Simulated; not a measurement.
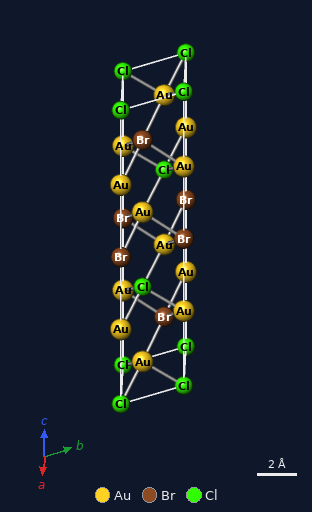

Starting structure of a crystal of Au2BrCl (a generated structure, set up in R-3m) (coarse preliminary run). A ball-and-stick model of the conventional cell (3 times the calculation's cell), seen from a free direction. Lengths and directions refer to the drawn axes.

The calculation used DFT PBE, scalar-relativistic, plane waves, PAW.

The input:
```yaml
crystal:
  lattice:
    - [1.8596180043, 1.0736509554, 6.0812405862]
    - [-1.8596180043, 1.0736509554, 6.0812405862]
    - [0.0, -2.1473019107, 6.0812405862]
  atoms:
    - { symbol: Au, position: [0.25419295, 0.25419295, 0.25419295] }
    - { symbol: Au, position: [0.74580705, 0.74580705, 0.74580705] }
    - { symbol: Br, position: [0.5, 0.5, 0.5] }
    - { symbol: Cl, position: [0.0, 0.0, 0.0] }
basis:
  ecutwfc: 420
kpoints:
  mp_grid: { grid: [6, 6, 6] }
hamiltonian:
  xc: pbe
scf:
  occupations: { method: gaussian, width: 0.1 }
output:
  forces: true
  stress: true
  eigenvalues: true
relax:
  adjacent_minimum: "off"
  f_tol: 0.05
  max_steps: 80
  cell: { stress_tol: 0.5 }
```

Predict the outcome.

Answer. The largest moves relative to the cell, 0.058 Å, are those of Au1 and Au2. Au2 goes along +c. Br and Cl stay in place. The drawn cell changes as follows: a = b 3.719 → 4.032 Å (+8.4 %), c 18.244 → 19.577 Å (+7.3 %); the volume changes by +26.1 %. Some distances before and after: Au1–Cl4 2.588 → 2.829 Å, Au1–Br3 2.676 → 2.857 Å. The space group stays R-3m (No. 166). After 4 accepted moves (5 points after the start) the energy has fallen by 267 meV per atom. Largest force component: 0.15 eV/Å at the start, 0.015 eV/Å at the end. Pressure: 22.65 GPa at the start and 0.14 GPa at the end. The SCF was repeated once at an unchanged geometry on a basis and grid sized afresh for the cell, which shifted the energy by 1.2 meV per atom at most.

Step by step:

```csv
step,"E − E(0), meV/atom","largest force component, eV/Å","pressure, GPa","volume, Å³/atom",note
0,0.00,0.1498,22.65,18.213,
1,-229.13,0.2211,6.00,20.997,
2,-260.12,0.1287,1.89,22.221,
3,-265.19,0.0572,0.28,22.853,
4,-265.51,0.0149,0.05,22.973,
5,-266.73,0.0151,0.14,22.973,"same geometry, new basis"
```

Final geometry:

```
Au Br Cl
1.0
     2.01621    1.16406    6.52561
    -2.01621    1.16406    6.52561
     0.00000   -2.32812    6.52561
Au Br Cl
2 1 1
Direct
  0.25125 0.25125 0.25125
  0.74875 0.74875 0.74875
  0.50000 0.50000 0.50000
  0.00000 0.00000 0.00000
```

The end point in the same view:

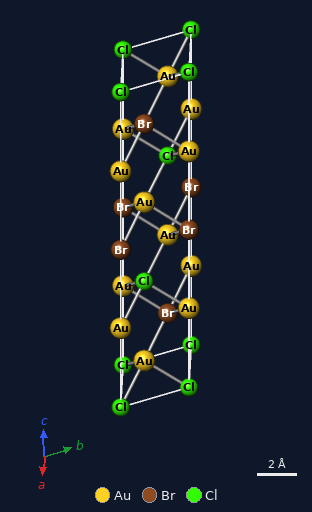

A run of the PBE cell relaxation behind this (4 atoms in its input) took 15 s of wall time on one thread of Intel Xeon 6975P-C (Granite Rapids), with a peak memory of 0.47 GiB. The command was `dft run input.yaml --threads 1 --pin off --max-ram 3072MiB --backend cpu --events-out ev --progress --plain --runs-dir out`. The host was shared, and the program was a development build.
